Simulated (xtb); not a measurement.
**CH3ClFOTa (SMILES [CH3][Ta](=[O])([F])[Cl]): levels of theory compared**

Wanted: a comparison of 3 runs (GFN2-xTB, GFN0-xTB, GFN1-xTB) of CH3ClFOTa. 

The calculation is run with xtb 6.7.1.

4 further runs of the same task are left out: 1 that didn't finish, 3 set aside as unsound or not needed.

## Step 1: The structure to begin with

CH3ClFOTa has 8 atoms, charge 0, and is taken as a singlet. SMILES: `[CH3][Ta](=[O])([F])[Cl]`. Geometry: optimised at GFN2-xTB.

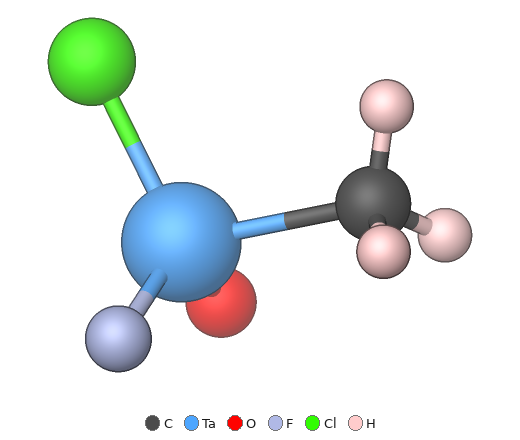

The structure, seen from a chosen angle (carbon dark grey, tantalum blue, oxygen red, fluorine light blue, chlorine green, hydrogen pink).

## Step 2: Energy and forces at GFN2-xTB (run 1)

detailed.inp reads:

```
$chrg 0
$spin 0
$end
```

start.xyz reads:

```xyz
8

C     -0.842260    -0.291090     0.713740
Ta     0.916130     0.157520    -0.695500
O      2.167980    -0.503340     0.236840
F      0.320000    -0.669560    -2.254500
Cl     0.971970     2.361360    -0.869350
H     -1.577170    -0.889500     0.171700
H     -0.538960    -0.852070     1.595660
H     -1.325590     0.629580     1.045710
```

Launch:

```sh
$ xtb start.xyz -I detailed.inp --grad --json --gfn2 | tee run.log
```

Standard output:

```text
* xtb version 6.7.1
[...]
          :  # basis functions                  35          :
[...]
          :  # electrons                        32          :
[...]
          :  Hamiltonian                  GFN2-xTB          :
[...]
          :  net charge                          0          :
          :  unpaired electrons                  0          :
[...]
   *** convergence criteria satisfied after 16 iterations ***
[...]
         ::                     SUMMARY                     ::
         :::::::::::::::::::::::::::::::::::::::::::::::::::::
         :: total energy             -19.069060118853 Eh    ::
         :: gradient norm              0.000345810824 Eh/a0 ::
         :: HOMO-LUMO gap              2.968201916550 eV    ::
         ::.................................................::
         :: SCC energy               -19.153381106148 Eh    ::
         :: -> isotropic ES            0.078388016906 Eh    ::
         :: -> anisotropic ES          0.000628255036 Eh    ::
         :: -> anisotropic XC         -0.000042956379 Eh    ::
         :: -> dispersion             -0.004776948656 Eh    ::
         :: repulsion energy           0.084320987294 Eh    ::
         :: add. restraining           0.000000000000 Eh    ::
         :: total charge               0.000000000000 e     ::
         :::::::::::::::::::::::::::::::::::::::::::::::::::::
[...]
        16        2.0000           -0.4280958             -11.6491 (HOMO)
        17                         -0.3190164              -8.6809 (LUMO)
[...]
     #   Z          covCN         q      C6AA      α(0)
     1   6 C        3.573    -0.213    25.659     7.365
     2  73 Ta       2.938     1.087   270.717    35.877
     3   8 O        0.722    -0.526    24.446     6.625
     4   9 F        0.659    -0.397    13.505     4.338
     5  17 Cl       0.755    -0.239   106.519    15.787
     6   1 H        0.925     0.093     1.846     2.125
     7   1 H        0.925     0.107     1.726     2.054
     8   1 H        0.925     0.088     1.899     2.155
[...]
     #   Z sym  total        # sym  WBO       # sym  WBO       # sym  WBO
 ---------------------------------------------------------------------------
     1   6 C    3.985 --     2 Ta   0.958     7 H    0.949     6 H    0.945
                             8 H    0.945
     2  73 Ta   5.320 --     3 O    2.137     5 Cl   1.156     1 C    0.958
                             4 F    0.946
     3   8 O    2.324 --     2 Ta   2.137
     4   9 F    1.077 --     2 Ta   0.946
     5  17 Cl   1.355 --     2 Ta   1.156
     6   1 H    0.991 --     1 C    0.945
     7   1 H    0.989 --     1 C    0.949
     8   1 H    0.992 --     1 C    0.945
 ---------------------------------------------------------------------------
[...]
molecular dipole:
                 x           y           z       tot (Debye)
 q only:       -1.222       0.152       0.657
   full:       -1.517       0.750      -0.248       4.347
molecular quadrupole (traceless):
[...]
          | TOTAL ENERGY              -19.069060118853 Eh   |
          | GRADIENT NORM               0.000345810824 Eh/α |
          | HOMO-LUMO GAP               2.968201916550 eV   |
           -------------------------------------------------
[...]
```

Standard error:

```text
normal termination of xtb
```

Run time: 0.11 s. Hardware: 1 thread of Intel Xeon Platinum 8488C (Sapphire Rapids), shared host.

## Step 3: Energy and gradient at GFN0-xTB (run 2)

struc.xyz reads:

```xyz
8

C     -0.84226    -0.29109     0.71374
Ta     0.91613     0.15752    -0.69550
O      2.16798    -0.50334     0.23684
F      0.32000    -0.66956    -2.25450
Cl     0.97197     2.36136    -0.86935
H     -1.57717    -0.88950     0.17170
H     -0.53896    -0.85207     1.59566
H     -1.32559     0.62958     1.04571
```

Launch:

```sh
$ xtb struc.xyz --grad --gfn 0 --parallel 1 > xtb.out
```

Standard output, cut to the lines that bear on the results:

```text
* xtb version 6.7.1
[...]
          :  # basis functions                  38          :
[...]
          :  # electrons                        32          :
[...]
 Zeroth order Hamiltonian       ...        0 min,  0.000 sec ( 11.528%)
[...]
         ::                     SUMMARY                     ::
         :::::::::::::::::::::::::::::::::::::::::::::::::::::
         :: total energy             -17.193466867058 Eh    ::
         :: gradient norm              0.030494049413 Eh/a0 ::
         :: HOMO-LUMO gap              3.770369090275 eV    ::
         ::.................................................::
         :: H0 energy                -17.180487683610 Eh    ::
         :: repulsion energy           0.091614279732 Eh    ::
         :: electrostat energy        -0.102584109358 Eh    ::
         :: -> Gsolv                   0.000000000000 Eh    ::
         ::    -> Gsasa                0.000000000000 Eh    ::
         ::    -> Gshift               0.000000000000 Eh    ::
         :: dispersion energy         -0.002009353822 Eh    ::
         :: short-range corr.         -0.000000000000 Eh    ::
         :: add. restraining           0.000000000000 Eh    ::
         :: total charge               0.000000000000 e     ::
         :::::::::::::::::::::::::::::::::::::::::::::::::::::
[...]
        16        2.0000           -0.4237080             -11.5297 (HOMO)
        17                         -0.2851495              -7.7593 (LUMO)
[...]
          | TOTAL ENERGY              -17.193466867058 Eh   |
          | GRADIENT NORM               0.030494049413 Eh/α |
          | HOMO-LUMO GAP               3.770369090275 eV   |
           -------------------------------------------------
[...]
```

Standard error:

```text
normal termination of xtb
```

Run time: 0.18 s. Hardware: 1 thread of Intel Xeon Platinum 8488C (Sapphire Rapids), shared host.

## Step 4: Energy and forces at GFN1-xTB (run 3)

.CHRG reads:

```
0
```

.UHF reads:

```
0
```

start.xyz is that of step 2.

Launch:

```sh
$ xtb start.xyz --gfn 1 --grad --json | tee run.log
```

Standard output:

```text
* xtb version 6.7.1
[...]
          :  # basis functions                  38          :
[...]
          :  # electrons                        32          :
[...]
          :  Hamiltonian                  GFN1-xTB          :
[...]
          :  net charge                          0          :
          :  unpaired electrons                  0          :
[...]
   *** convergence criteria satisfied after 11 iterations ***
[...]
         ::                     SUMMARY                     ::
         :::::::::::::::::::::::::::::::::::::::::::::::::::::
         :: total energy             -19.900274540926 Eh    ::
         :: gradient norm              0.048277477101 Eh/a0 ::
         :: HOMO-LUMO gap              2.916766436608 eV    ::
         ::.................................................::
         :: SCC energy               -20.000525035611 Eh    ::
         :: -> electrostatic           0.126378412099 Eh    ::
         :: repulsion energy           0.102872478681 Eh    ::
         :: dispersion energy         -0.002621983996 Eh    ::
         :: halogen bond corr.         0.000000000000 Eh    ::
         :: add. restraining           0.000000000000 Eh    ::
         :: total charge              -0.000000000000 e     ::
         :::::::::::::::::::::::::::::::::::::::::::::::::::::
[...]
        16        2.0000           -0.4403585             -11.9828 (HOMO)
        17                         -0.3331693              -9.0660 (LUMO)
[...]
     #   Z sym  total        # sym  WBO       # sym  WBO       # sym  WBO
 ---------------------------------------------------------------------------
     1   6 C    3.925 --     2 Ta   0.977     7 H    0.964     8 H    0.961
                             6 H    0.955
     2  73 Ta   5.108 --     3 O    2.064     5 Cl   1.068     1 C    0.977
                             4 F    0.886
     3   8 O    2.195 --     2 Ta   2.064
     4   9 F    0.971 --     2 Ta   0.886
     5  17 Cl   1.160 --     2 Ta   1.068
     6   1 H    1.001 --     1 C    0.955
     7   1 H    1.000 --     1 C    0.964
     8   1 H    1.003 --     1 C    0.961
 ---------------------------------------------------------------------------
[...]
          | TOTAL ENERGY              -19.900274540926 Eh   |
          | GRADIENT NORM               0.048277477101 Eh/α |
          | HOMO-LUMO GAP               2.916766436608 eV   |
           -------------------------------------------------
[...]
```

Standard error:

```text
normal termination of xtb
```

Run time: 0.098 s. Hardware: 1 thread of Intel Xeon Platinum 8488C (Sapphire Rapids), shared host.

## Step 5: Overview of the runs

```csv
run,level,energy (Eh),dipole moment (D),HOMO energy (eV),LUMO energy (eV),wall time
1,GFN2-xTB,-19.069060,4.35,-11.65,-8.68,0.11 s
2,GFN0-xTB,-17.193467,5.90,-11.53,-7.76,0.18 s
3,GFN1-xTB,-19.900275,3.38,-11.98,-9.07,0.098 s
```

## Step 6: What came out

| quantity | value |
| --- | --- |
| run 3: total energy | -19.90027 Eh |
| run 3: dipole moment | 3.38 D |
| run 3: HOMO energy | -11.98 eV |
| run 3: LUMO energy | -9.07 eV |
| run 3: HOMO–LUMO gap | 2.92 eV |
| run 3: dispersion energy | -6.88 kJ/mol |
| run 3: largest force on an atom | 1.930 eV/Å |

The dipole moment (its size) runs from 3.38 D (GFN1-xTB) to 5.90 D (GFN0-xTB). The HOMO–LUMO gap runs from 2.92 eV (GFN1-xTB) to 3.77 eV (GFN0-xTB). Force-field and semi-empirical energies have zeros of their own, so their totals don't compare. All runs together took 0.39 s, the longest 0.18 s.
